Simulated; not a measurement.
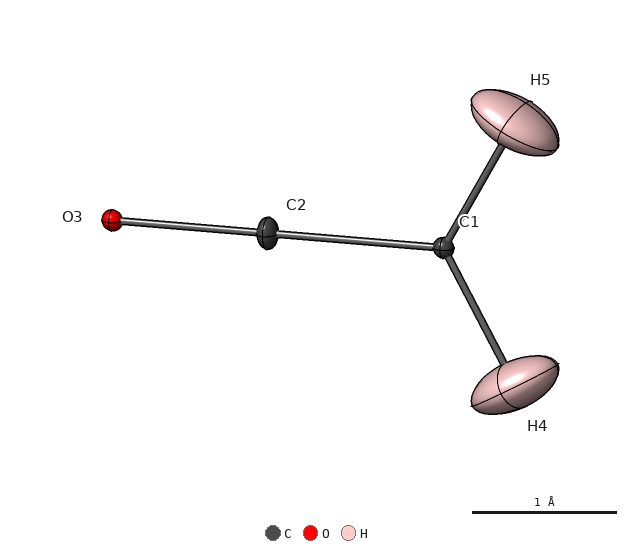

Displacement ellipsoids at the 50 % level, enlarged 1.5 times, from the internal vibrations of the free molecule (harmonic, no overall translation or rotation; no half-axis is drawn under 0.075 Å). Vibrations computed with RKS PBE0-D4/def2-TZVP. Temperature: 400 K.

Which atom has the largest mean-square displacement?

H4, H5, with U_eq = 0.0142 Å².

Does H4 move more along its bond or across it?

Across it: the root-mean-square amplitude is 0.072 Å along the bond and up to 0.150 Å across, since bending and torsion are softer than stretching.

List U_eq and the three principal root-mean-square amplitudes for each kind of atom.

```tsv
atom	U_eq (Å²)	rms amplitudes (Å)
C1	0.00070	0.019, 0.027, 0.032
C2	0.0017	0.021, 0.047, 0.049
O3	0.00047	0.020, 0.021, 0.024
H4, H5	0.0142	0.072, 0.122, 0.150
```

Cost: the PBE0-D4/def2-TZVP vibrational analysis behind this (5 atoms in its input) took 21 s of wall time on 2 threads (processor not recorded). The program was a development build.
